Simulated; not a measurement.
**CH3BF3O2: geometry relaxation**

- system: CH3BF3O2, multiplicity 2
- method: UKS B3LYP-D4/6-31G*

The input holds or restrains some coordinates. It belongs to a series of runs on one base structure; here: pulled along the bonds that form and break, towards end A. Figures and captions count atoms from 1; the log counts them from 0 in places.

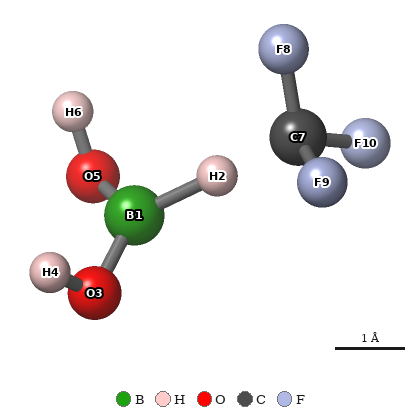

**Figure 1.** The input geometry (ball-and-stick view, seen at a tilt; atoms are numbered from 1 in the order of the input).

## Input file
```yaml
crystal:
  periodic: [false, false, false]
  atoms:
    - { symbol: B, position_ang: [0.0, 0.0, 0.0] }
    - { symbol: H, position_ang: [0.0, 0.0, 1.44] }
    - { symbol: O, position_ang: [1.2211, 0.0, -0.705] }
    - { symbol: H, position_ang: [1.5209, -0.9519, -0.8599] }
    - { symbol: O, position_ang: [-1.2211, 0.0, -0.705] }
    - { symbol: H, position_ang: [-1.7308, -0.8467, -0.4965] }
    - { symbol: C, position_ang: [0.0, 0.0, 2.85] }
    - { symbol: F, position_ang: [-0.6774, -1.055, 3.294] }
    - { symbol: F, position_ang: [1.2523, -0.0592, 3.294] }
    - { symbol: F, position_ang: [-0.5749, 1.1141, 3.294] }
magnetization:
  spin_polarized: true
  initial_magnetization: 1
basis:
  gaussian: { orbitals: "6-31G*" }
hamiltonian:
  xc: b3lyp
  dispersion: d4
relax:
  f_tol: 0.15
  max_steps: 25
  restrain:
    - { distance: [1, 6], at: 2.31, k: 30.0 }
    - { distance: [0, 1], at: 1.19, k: 30.0 }
```

Machine: 4 threads of Arm Neoverse V1, 24 GiB of memory available, shared host.

Run as:
```bash
dft run input.yaml --threads 4 --pin off --max-ram 5120MiB --backend cpu --events-out ev --progress --plain --runs-dir out
```

## Log
```
The last accepted step is kept in [file] (removed where the run ends without a failure and the disk answers)
Engine: dft, aarch64-unknown-linux-gnu
Functional definition: B3LYP
  parameter a0 = 0.2
  parameter ax = 0.72
  parameter ac = 0.81
  exchange = (1 - a0 - ax)*slater_x + ax*b88_x + a0*exact_x
  correlation = (1 - ac)*vwn_rpa_c + ac*lyp_c
1111 factors; integrals over basis functions are off by at most 6.1e-4 eV
mean field evaluation 1: about -13997.1202 eV, gradient 5.0e1 eV
mean field evaluation 2: about -13978.3571 eV, gradient 8.7e1 eV
mean field evaluation 4: about -14005.2990 eV, gradient 2.5e0 eV
mean field evaluation 8: about -14005.3433 eV, gradient 1.3e-1 eV
mean field evaluation 16: about -14005.3434 eV, gradient 8.1e-5 eV
mean field -14005.34338295 eV, -514.6868761607 hartree, gradient 8.2e-5 eV, S^2 0.756059; 0 other end points of the search recorded, 0 dependent functions left out
the calculation of the forces begins
reference -14005.34356451 eV, -514.6868828331 hartree; 29, 28 occupied and 82, 83 virtual orbitals, 1111 factors
relax step   1: F+E_penalty+E_count = -14005.57513701 eV  Δ(F+E_penalty+E_count) = +0.000e0 eV  max|allowed force component| = 1.805e0 eV/Å  E_restraint = 13.08750000 eV  max|allowed force component, restraints' pulls added| = 3.443e1 eV/Å  Δτ_max = 0.0000 Å  (30 SCF iters, accepted)
  distance H 1 - C 6 = 1.4100 Å
  distance B 0 - H 1 = 1.4400 Å
these checks for a lower state are left out or cut short: starts, cluster_reference, orbital_swaps, neighbouring_geometries, increment
1111 factors; integrals over basis functions are off by at most 5.2e-4 eV
mean field -14005.50515756 eV, -514.6928212680 hartree, gradient 2.6e-5 eV, S^2 0.753310; 0 other end points of the search recorded, 0 dependent functions left out
[... from here on the field's lines of each further geometry are left out, up to the last ...]
relax step   2: F+E_penalty+E_count = -14005.72151125 eV  Δ(F+E_penalty+E_count) = -1.464e-1 eV  max|allowed force component| = 1.846e0 eV/Å  E_restraint = 5.06744924 eV  max|allowed force component, restraints' pulls added| = 2.036e1 eV/Å  Δτ_max = 0.1949 Å  (36 SCF iters, accepted)
relax step   3: F+E_penalty+E_count = -14005.49040348 eV  Δ(F+E_penalty+E_count) = +2.311e-1 eV  max|allowed force component| = 3.676e0 eV/Å  E_restraint = 0.90595035 eV  max|allowed force component, restraints' pulls added| = 4.881e0 eV/Å  Δτ_max = 0.1975 Å  (32 SCF iters, accepted)
relax step   4: F+E_penalty+E_count = -14006.17951967 eV  Δ(F+E_penalty+E_count) = -6.891e-1 eV  max|allowed force component| = 1.479e0 eV/Å  E_restraint = 0.08722128 eV  max|allowed force component, restraints' pulls added| = 1.479e0 eV/Å  Δτ_max = 0.1950 Å  (35 SCF iters, accepted)
relax step   5: F+E_penalty+E_count = -14006.49159929 eV  Δ(F+E_penalty+E_count) = -3.121e-1 eV  max|allowed force component| = 1.319e0 eV/Å  E_restraint = 0.00833477 eV  max|allowed force component, restraints' pulls added| = 1.319e0 eV/Å  Δτ_max = 0.2000 Å  (30 SCF iters, accepted)
relax step   6: F+E_penalty+E_count = -14006.60255779 eV  Δ(F+E_penalty+E_count) = -1.110e-1 eV  max|allowed force component| = 2.033e0 eV/Å  E_restraint = 0.00797705 eV  max|allowed force component, restraints' pulls added| = 2.033e0 eV/Å  Δτ_max = 0.1949 Å  (31 SCF iters, accepted)
relax step   7: F+E_penalty+E_count = -14006.88294799 eV  Δ(F+E_penalty+E_count) = -2.804e-1 eV  max|allowed force component| = 1.127e0 eV/Å  E_restraint = 0.00481846 eV  max|allowed force component, restraints' pulls added| = 1.127e0 eV/Å  Δτ_max = 0.2000 Å  (31 SCF iters, accepted)
relax step   8: F+E_penalty+E_count = -14006.96742377 eV  Δ(F+E_penalty+E_count) = -8.448e-2 eV  max|allowed force component| = 8.187e-1 eV/Å  E_restraint = 0.00344555 eV  max|allowed force component, restraints' pulls added| = 8.187e-1 eV/Å  Δτ_max = 0.0798 Å  (30 SCF iters, accepted)
relax step   9: F+E_penalty+E_count = -14007.05724243 eV  Δ(F+E_penalty+E_count) = -8.982e-2 eV  max|allowed force component| = 1.685e0 eV/Å  E_restraint = 0.00920643 eV  max|allowed force component, restraints' pulls added| = 1.685e0 eV/Å  Δτ_max = 0.1903 Å  (32 SCF iters, accepted)
relax step  10: F+E_penalty+E_count = -14007.10627359 eV  Δ(F+E_penalty+E_count) = -4.903e-2 eV  max|allowed force component| = 3.772e-1 eV/Å  E_restraint = 0.00056532 eV  max|allowed force component, restraints' pulls added| = 4.637e-1 eV/Å  Δτ_max = 0.2000 Å  (29 SCF iters, accepted)
the calculation of the forces begins
reference -14006.92239806 eV, -514.7449038957 hartree; 29, 28 occupied and 82, 83 virtual orbitals, 1111 factors
relax step  11: F+E_penalty+E_count = -14007.11537863 eV  Δ(F+E_penalty+E_count) = -9.105e-3 eV  max|allowed force component| = 2.472e-1 eV/Å  E_restraint = 0.00112791 eV  max|allowed force component, restraints' pulls added| = 1.138e-1 eV/Å  Δτ_max = 0.0387 Å  (32 SCF iters, accepted)
  distance H 1 - C 6 = 2.3161 Å
  distance B 0 - H 1 = 1.1962 Å
1111 factors; integrals over basis functions are off by at most 3.7e-4 eV
mean field evaluation 96: about -14006.8903 eV, gradient 1.1e0 eV
```

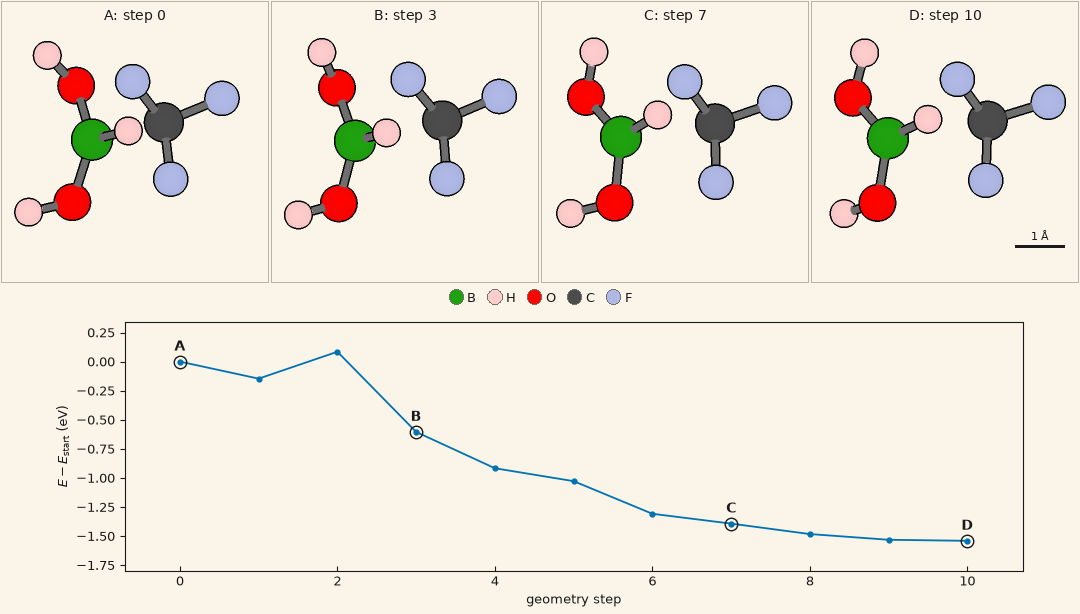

**Figure 2.** Frames of the restrained relaxation (ball-and-stick view, seen at a tilt) above the curves, on which the letters mark them (the first geometry is step 0 here and step 1 in the log).

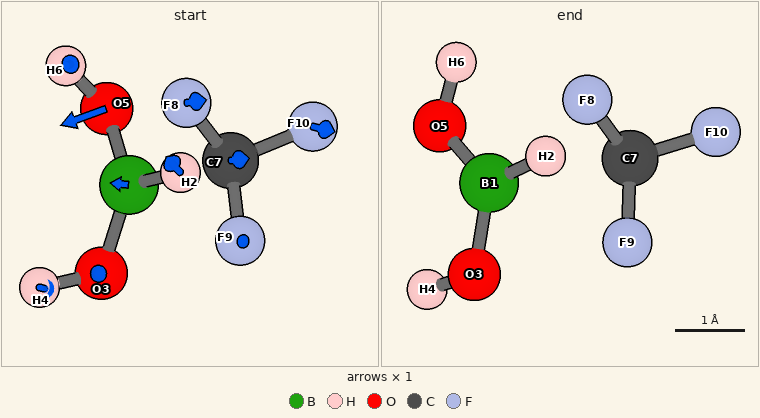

**Figure 3.** Before (left) and after (right) the restrained relaxation, at one scale (ball-and-stick view, seen at a tilt). The blue arrows give the displacements, at true length. The energy falls by 1.540 eV in 10 geometry steps. Largest force component: 1.8 eV/Å at the start, 0.25 eV/Å at the end. The atom that moves furthest after the best rigid fit is O5 (0.73 Å). Largest moves by element: O 0.73 Å, H 0.72 Å, F 0.52 Å, C 0.43 Å, B 0.29 Å. Distances before and after: B1–H2 1.440 → 1.196 Å, B1–O3 1.410 → 1.356 Å, B1–O5 1.410 → 1.370 Å, O3–H4 1.010 → 0.972 Å. Among the angles that change: H2–B1–O5 120.0° → 123.2°, H2–B1–O3 120.0° → 117.1°, B1–O5–H6 109.5° → 112.0°. (Atoms are counted from 1 in the order of the input.)

```
mean field -14006.92221235 eV, -514.7448970711 hartree, gradient 9.1e-6 eV, S^2 0.751635; 1 other end points of the search recorded, 0 dependent functions left out
the calculation of the forces begins
reference -14006.92239806 eV, -514.7449038957 hartree; 29, 28 occupied and 82, 83 virtual orbitals, 1111 factors
Total energy: -14007.11556434 eV, -514.7520026256 hartree
Atom 0 at    -0.016257    -0.246751    -0.150840 Å, force    -0.040530    -0.047845    -0.153699 eV/Å
Atom 1 at    -0.303761     0.015423     0.980280 Å, force    -0.086390     0.011600    -0.063143 eV/Å
Atom 2 at     1.302621    -0.249176    -0.468029 Å, force     0.060663    -0.010781    -0.052903 eV/Å
Atom 3 at     1.436924    -0.478912    -1.402403 Å, force     0.006650     0.008447     0.020354 eV/Å
Atom 4 at    -0.946207    -0.544322    -1.112501 Å, force    -0.008387     0.030294     0.113774 eV/Å
Atom 5 at    -1.849020    -0.512692    -0.765406 Å, force     0.051246    -0.003435    -0.029291 eV/Å
Atom 6 at     0.005466     0.067931     3.275036 Å, force     0.034991    -0.009837     0.247159 eV/Å
Atom 7 at    -0.683243    -0.975189     3.729991 Å, force    -0.004870     0.022154    -0.028948 eV/Å
Atom 8 at     1.299807    -0.076515     3.526152 Å, force    -0.013565     0.010784    -0.040330 eV/Å
Atom 9 at    -0.456231     1.201503     3.793321 Å, force     0.000193    -0.011381    -0.012975 eV/Å
Dipole moment:    -0.292131    -0.055577    -0.238940 e Å
```

## Trajectory as extended XYZ (Å, eV, eV/Å), 11 frames, from step=1 to step=11
```
10
Properties=species:S:1:pos:R:3:forces:R:3 step=1 energy=-14005.57514
B     0.0000    0.0000    0.0000   -0.0159  -0.3070  -1.8053
H     0.0000    0.0000    1.4400   -0.0003  -0.0111   0.0685
O     1.2211    0.0000   -0.7050   -0.6496  -1.3769   0.7543
H     1.5209   -0.9519   -0.8599   -0.4350   1.6651   0.1684
O    -1.2211    0.0000   -0.7050    0.5710  -1.6952   0.9161
H    -1.7308   -0.8467   -0.4965    0.5289   1.7043  -0.0599
C     0.0000    0.0000    2.8500    0.0678   0.1721  -0.6878
F    -0.6774   -1.0550    3.2940   -0.2988  -0.4747   0.2335
F     1.2523   -0.0592    3.2940    0.4399  -0.0456   0.2038
F    -0.5749    1.1141    3.2940   -0.2080   0.3690   0.2083
10
Properties=species:S:1:pos:R:3:forces:R:3 step=2 energy=-14005.72151
B    -0.0003   -0.0066   -0.0158   -0.0541  -0.2504  -0.5798
H    -0.0001   -0.0002    1.2451   -0.0163  -0.0239  -0.9225
O     1.2174   -0.0065   -0.6995   -0.3948  -0.8840   0.3321
H     1.5178   -0.9401   -0.8591   -0.2557   1.1524   0.0414
O    -1.2153   -0.0115   -0.7038    0.5043  -1.2188   0.2370
H    -1.7294   -0.8339   -0.4930    0.2175   1.2111   0.0969
C     0.0003    0.0008    2.9783    0.0432   0.1060  -1.8458
F    -0.6876   -1.0710    3.3176   -0.2588  -0.4068   0.8863
F     1.2709   -0.0603    3.3178    0.4085  -0.0357   0.8729
F    -0.5835    1.1306    3.3180   -0.1937   0.3501   0.8815
10
Properties=species:S:1:pos:R:3:forces:R:3 step=3 energy=-14005.49040
B    -0.0011   -0.0113   -0.0604   -0.0683  -0.2640  -2.4216
H    -0.0017   -0.0022    1.0476   -0.0512   0.0164   2.6056
O     1.2165   -0.0133   -0.7080   -0.0453  -0.1538  -0.2056
H     1.5178   -0.9269   -0.8629    0.0179   0.4086  -0.1477
O    -1.2082   -0.0302   -0.7243    0.3100  -0.6573  -0.6385
H    -1.7333   -0.8159   -0.4854   -0.1618   0.6445   0.2744
C     0.0006    0.0019    3.1259    0.0105   0.0115  -3.6756
F    -0.6960   -1.0839    3.3573   -0.3173  -0.4924   1.3946
F     1.2860   -0.0610    3.3576    0.5836  -0.0363   1.4011
F    -0.5906    1.1441    3.3582   -0.2782   0.5229   1.4134
10
Properties=species:S:1:pos:R:3:forces:R:3 step=4 energy=-14006.17952
B    -0.0004   -0.0303   -0.2280   -0.1330  -0.1499  -0.2234
H    -0.0246    0.0180    0.9392   -0.1544  -0.0515   0.9650
O     1.2345   -0.0133   -0.8244   -0.0880   0.1085  -0.3777
H     1.5662   -0.9170   -0.9273    0.1445   0.1147  -0.1900
O    -1.1893   -0.1008   -0.9051   -0.3516  -1.4787  -0.0680
H    -1.7962   -0.7610   -0.4614    0.5787   1.4504  -0.3313
C     0.0008    0.0038    3.1759    0.0156   0.0128  -0.8553
F    -0.6891   -1.0724    3.5437    0.0844   0.1361   0.3538
F     1.2737   -0.0599    3.5452   -0.1774   0.0106   0.3575
F    -0.5854    1.1341    3.5479    0.0812  -0.1529   0.3694
10
Properties=species:S:1:pos:R:3:forces:R:3 step=5 energy=-14006.49160
B    -0.0095   -0.1385   -0.2228    0.0030   0.7757  -0.7214
H    -0.1510   -0.0492    0.9538   -0.0742  -0.2132   0.3533
O     1.2518    0.0140   -0.7672   -0.0046  -0.9477   0.1809
H     1.5791   -0.8457   -1.1137   -0.1880   0.7863  -0.1272
O    -1.1121   -0.2064   -1.0391   -0.2540  -1.3192   0.6087
H    -1.8444   -0.6632   -0.5499    0.5089   0.9039  -0.4660
C     0.0171    0.0209    3.2331   -0.0039  -0.0262   0.0079
F    -0.6817   -1.0302    3.6564    0.0276   0.0523   0.0421
F     1.2820   -0.0580    3.6255   -0.0201   0.0030   0.0509
F    -0.5410    1.1577    3.6295    0.0053  -0.0149   0.0709
10
Properties=species:S:1:pos:R:3:forces:R:3 step=6 energy=-14006.60256
B    -0.0121   -0.1065   -0.2301   -0.0308  -0.5108  -0.8026
H    -0.2326   -0.1019    0.9523   -0.0242   0.3857  -0.0768
O     1.2718    0.0183   -0.7052    0.4638  -1.5379  -0.2348
H     1.5310   -0.8068   -1.2222   -0.5126   1.6543   0.4508
O    -1.0295   -0.3590   -1.1276   -1.4752  -0.5050   2.0331
H    -1.8507   -0.5650   -0.5504    1.5672   0.5068  -1.5165
C     0.0257    0.0285    3.2635   -0.0180  -0.0767   0.2117
F    -0.6776   -1.0150    3.6976    0.0020   0.0167  -0.0379
F     1.2873   -0.0577    3.6609    0.0554   0.0039  -0.0238
F    -0.5233    1.1665    3.6669   -0.0275   0.0630  -0.0030
10
Properties=species:S:1:pos:R:3:forces:R:3 step=7 energy=-14006.88295
B    -0.0400   -0.1566   -0.1986    0.1156   0.1301   0.0448
H    -0.3510   -0.0388    0.9532   -0.0329   0.2505  -0.0343
O     1.2857   -0.0539   -0.5192   -0.0372  -1.1266  -0.3484
H     1.4869   -0.7149   -1.2257   -0.0583   0.9507   0.1990
O    -0.9899   -0.4126   -1.1476   -0.8660  -0.4159   0.7427
H    -1.8492   -0.5561   -0.6702    0.8587   0.2021  -0.7625
C     0.0482    0.0348    3.2431    0.0179  -0.0374   0.3272
F    -0.6477   -1.0084    3.6929    0.0404   0.0494  -0.0661
F     1.3249   -0.0652    3.5944   -0.0583   0.0092  -0.0630
F    -0.4779    1.1730    3.6833    0.0203  -0.0121  -0.0395
10
Properties=species:S:1:pos:R:3:forces:R:3 step=8 energy=-14006.96742
B    -0.0546   -0.1556   -0.1808    0.1336   0.0797   0.0788
H    -0.3990    0.0248    0.9501   -0.0391   0.2431  -0.0046
O     1.2824   -0.0879   -0.4515   -0.1595  -0.8187  -0.2508
H     1.4857   -0.6831   -1.2047    0.0038   0.6703   0.0783
O    -0.9737   -0.4520   -1.1479   -0.6224  -0.3170   0.4816
H    -1.8511   -0.5636   -0.7126    0.6586   0.1357  -0.5518
C     0.0538    0.0345    3.2295    0.0262  -0.0167   0.3051
F    -0.6388   -1.0089    3.6831    0.0394   0.0457  -0.0518
F     1.3386   -0.0791    3.5455   -0.0758   0.0145  -0.0506
F    -0.4532    1.1720    3.6950    0.0352  -0.0367  -0.0343
10
Properties=species:S:1:pos:R:3:forces:R:3 step=9 energy=-14007.05724
B    -0.0512   -0.1947   -0.1272   -0.1806   0.3865   0.0387
H    -0.4198    0.2140    0.9521    0.0628  -0.2127  -0.3354
O     1.2869   -0.2046   -0.3581    0.2186  -0.7609  -1.6853
H     1.4662   -0.5671   -1.2883   -0.2591   0.6602   1.6205
O    -0.9356   -0.5655   -1.1103   -0.0661  -0.1322   0.3756
H    -1.8421   -0.5760   -0.7589    0.1955   0.0569  -0.2041
C     0.0329    0.0400    3.2232    0.1208   0.0459   0.1188
F    -0.6561   -1.0051    3.6694   -0.0020  -0.0049   0.0372
F     1.3330   -0.1125    3.4540   -0.1536   0.0434   0.0105
F    -0.4239    1.1728    3.7496    0.0638  -0.0822   0.0235
10
Properties=species:S:1:pos:R:3:forces:R:3 step=10 energy=-14007.10627
B    -0.0169   -0.2132   -0.1412    0.2773  -0.2850  -0.3772
H    -0.3028    0.0541    0.9793   -0.0669   0.1515   0.1185
O     1.3005   -0.2309   -0.4824    0.0207   0.0870   0.2016
H     1.4348   -0.5050   -1.4034   -0.0779   0.0206  -0.0128
O    -0.9389   -0.5566   -1.0858   -0.2029   0.0014  -0.1590
H    -1.8501   -0.5306   -0.7647    0.0324   0.0158   0.0527
C     0.0126    0.0572    3.2731   -0.1599  -0.0876   0.0683
F    -0.6931   -0.9791    3.7211    0.0550   0.0105  -0.0032
F     1.2990   -0.0880    3.5387    0.1530  -0.0394   0.0450
F    -0.4550    1.1934    3.7709   -0.0306   0.1252   0.0662
10
Properties=species:S:1:pos:R:3:forces:R:3 step=11 energy=-14007.11538
B    -0.0163   -0.2468   -0.1508   -0.0405  -0.0478  -0.1537
H    -0.3038    0.0154    0.9803   -0.0864   0.0116  -0.0631
O     1.3026   -0.2492   -0.4680    0.0607  -0.0108  -0.0529
H     1.4369   -0.4789   -1.4024    0.0066   0.0084   0.0204
O    -0.9462   -0.5443   -1.1125   -0.0084   0.0303   0.1138
H    -1.8490   -0.5127   -0.7654    0.0512  -0.0034  -0.0293
C     0.0055    0.0679    3.2750    0.0350  -0.0098   0.2472
F    -0.6832   -0.9752    3.7300   -0.0049   0.0222  -0.0289
F     1.2998   -0.0765    3.5262   -0.0136   0.0108  -0.0403
F    -0.4562    1.2015    3.7933    0.0002  -0.0114  -0.0130
```

## Results in brief

| quantity | value |
| --- | --- |
| outcome | converged under the restraints of the input |
| total energy | −14007.1156 eV |
| mean-field energy | −14006.9224 eV |
| ⟨S²⟩ | 0.752 |
| largest force (length of the vector) at the end, held atoms and coordinates included | 0.250 eV/Å |
| wall time | 27 s (CPU time 1.7 min) |
| peak memory | 0.34 GiB |
